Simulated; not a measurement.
## Electronic structure of C2H10GeSn (SMILES [CH3][GeH]([CH3])[SnH3]) in real space

```yaml
atoms:
  - { symbol: C, position_ang: [-0.8685, -2.5458, 1.2095] }
  - { symbol: C, position_ang: [2.2825, -1.7696, 0.9555] }
  - { symbol: Ge, position_ang: [0.4528, -1.3941, 0.2630] }
  - { symbol: Sn, position_ang: [-0.1496, 1.1640, 0.6092] }
  - { symbol: H, position_ang: [-1.8889, -2.3746, 0.8162] }
  - { symbol: H, position_ang: [-0.6056, -3.6129, 1.0672] }
  - { symbol: H, position_ang: [-0.8628, -2.3194, 2.2934] }
  - { symbol: H, position_ang: [0.4116, -1.7266, -1.2639] }
  - { symbol: H, position_ang: [3.0360, -1.1611, 0.4197] }
  - { symbol: H, position_ang: [2.3365, -1.5318, 2.0356] }
  - { symbol: H, position_ang: [2.5240, -2.8419, 0.8144] }
  - { symbol: H, position_ang: [-1.7437, 1.5471, 0.0278] }
  - { symbol: H, position_ang: [-0.1072, 1.5858, 2.2979] }
  - { symbol: H, position_ang: [0.9672, 2.2180, -0.2079] }
```

Geometry: BLYP-D3(BJ)/def2-SVP; core potentials replace the inner electrons of Sn.

Level of theory: isolated molecule in a Gaussian basis; Kohn-Sham density functional theory, functional PBE0.

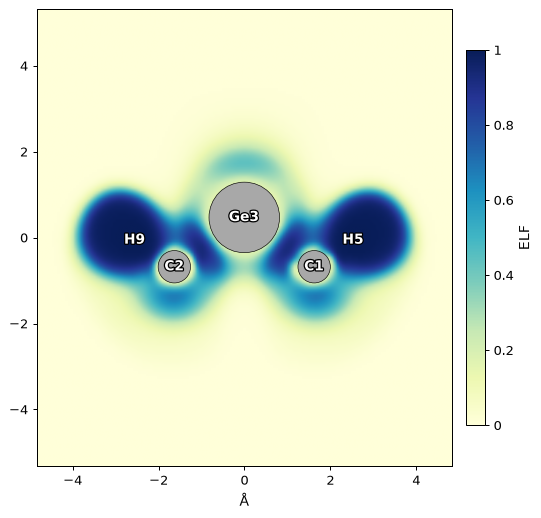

Figure 1. ELF on the plane of atoms Ge3, C2 and H9. Grey discs cover the atomic cores.

### Describe what can be read from this map.

- The section cuts through C, Ge and H sites.
- C–Ge (1.99 Å): the ELF peaks at about 0.95 in the valence shell of C, 0.7 Å from its nucleus, and is about 0.70 at the midpoint.
- C–H (1.11 Å): the ELF climbs to about 1 towards the hydrogen, as it does in any bond to H; an ordinary covalent bond to hydrogen.

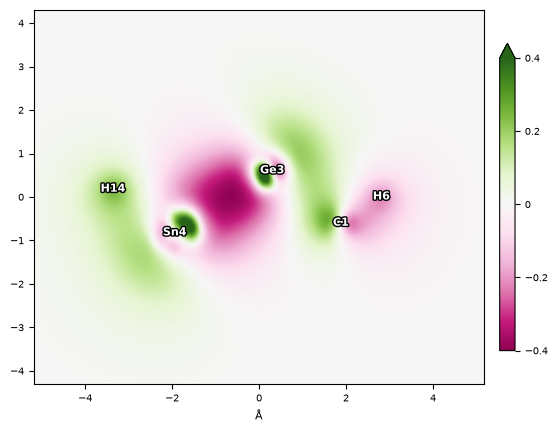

Figure 2. The HOMO on the plane of atoms Ge3, Sn4 and H14 (values in Å⁻³ᐟ²; the overall sign is arbitrary).

### Describe this orbital and give its energy.

Its weight (Hirshfeld) is mainly on Sn4 (35 %) and Ge3 (30 %). Its energy is −7.40 eV.

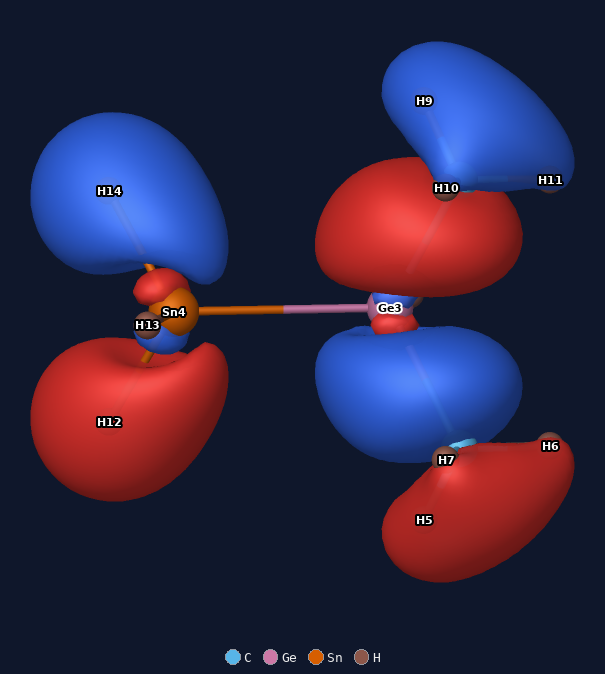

Figure 3. The HOMO−1 at ±0.08 Å⁻³ᐟ² (blue and red are the two phases), seen across its widest extent.

### Where does this orbital lie, and at what energy?

Its weight (Hirshfeld) is mainly on C1 (20 %), C2 (20 %), Ge3 (15 %), Sn4 (15 %), H14 (10 %) and H12 (10 %). Its energy is −8.52 eV.

Time and hardware: the run behind this (14 atoms in its input) took 29 s (wall time) on 2 threads of Intel Xeon at 2.5 GHz (Skylake/Cascade Lake). The command was `dft run input.yaml --threads 2 --pin off --max-ram 4350MiB --events-out events.jsonl --progress --plain --runs-dir runs`. The host was shared, and the program was a development build.
